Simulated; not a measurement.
CHNOZn

The calculation's input:

```
crystal:
  periodic: [false, false, false]
  atoms:
    - {symbol: C, position_ang: [-0.175869, 0.356084, -0.171323]}
    - {symbol: N, position_ang: [0.237322, 0.411415, 1.042729]}
    - {symbol: Zn, position_ang: [0.744123, -1.455925, 0.658918]}
    - {symbol: O, position_ang: [-0.119184, -0.657843, -0.993361]}
    - {symbol: H, position_ang: [-0.636590, 1.272668, -0.578263]}
basis:
  gaussian: {orbitals: def2-TZVPP}
hamiltonian: {xc: pbe0, dispersion: d4}
output: {orbitals: {seedname: orbitals}}
```

Command:

```sh
dft run in.yaml --threads 2 --pin off --events-out ev --progress --plain --max-ram 4352MiB
```

Geometry: PBE0-D4/def2-TZVP.

Theory: RKS PBE0-D4/def2-TZVPP.

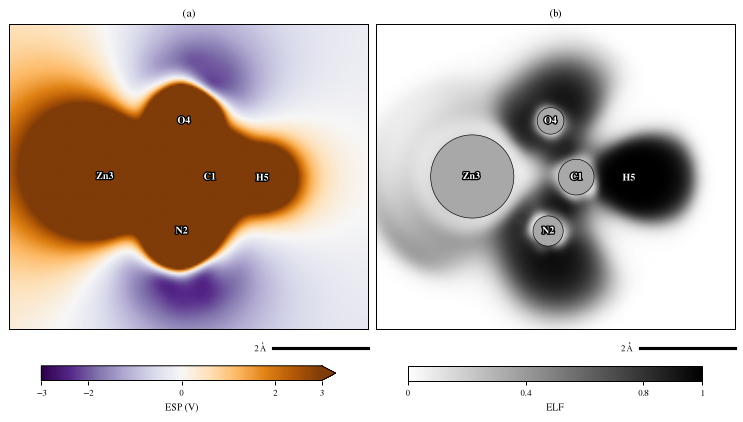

Figure 1. (a) electrostatic potential; (b) electron localisation function on the molecular plane. Grey discs cover the atomic cores in the ELF map.

> What do the fields say about this system?

The section cuts through C, N, Zn, O and H sites. C–N (1.28 Å): the ELF peaks at about 0.90 between the atoms (localised, covalent bonding). C–O (1.31 Å): the ELF peaks at about 0.85 between the atoms; a shared but strongly polarised pair. Zn–N (1.97 Å): the ELF peaks at about 0.75 in the valence shell of N, 0.6 Å from its nucleus, and is about 0.20 at the midpoint. Zn–O (2.03 Å): the ELF peaks at about 0.85 in the valence shell of O, 0.6 Å from its nucleus, and is about 0.15 at the midpoint. C–Zn (2.20 Å): the ELF is about 0.10 at the midpoint. The ELF also peaks beside N2 and O4, away from the bonds: lone-pair regions. In this plane, outside the dense part of the molecule, the potential is most negative (−2.5 V) near N2.

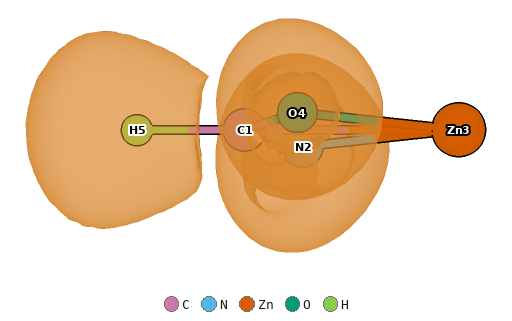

Figure 2. Isosurface of the ELF at 0.75 (orange), seen from one side. Core shells and regions of very low density are left out.

> Where are the electrons localised?

At this value the surface marks out one region around a hydrogen nucleus, one region on N in which the atom's valence shell and bonds are merged and one region on O in which the atom's valence shell and bonds are merged.

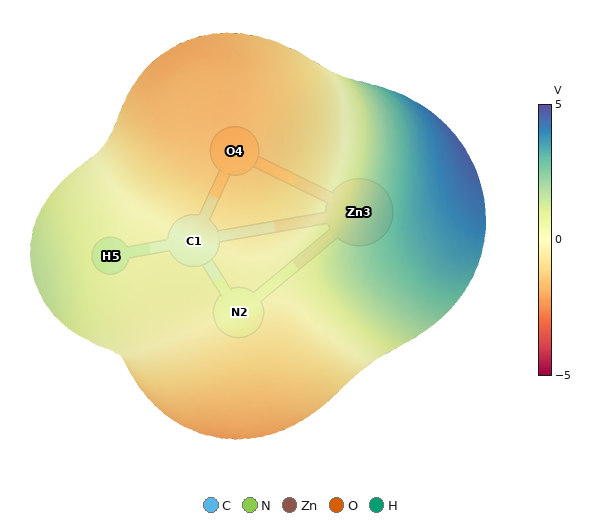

Figure 3. The electrostatic potential painted on the density surface at 0.004 e/bohr³, seen at a tilt; the colour scale runs from red (negative) to blue (positive).

> Describe the electrostatic potential map.

The most negative region (about −2.3 V) lies over N2, the most positive (about +4.6 V) over Zn3. N2 is a likely acceptor of a hydrogen bond.

The PBE0-D4/def2-TZVPP single point behind this (5 atoms in its input) took 2.5 s of wall time on 2 threads of AMD EPYC 7R43. The host was shared with other jobs. The program was a development build.
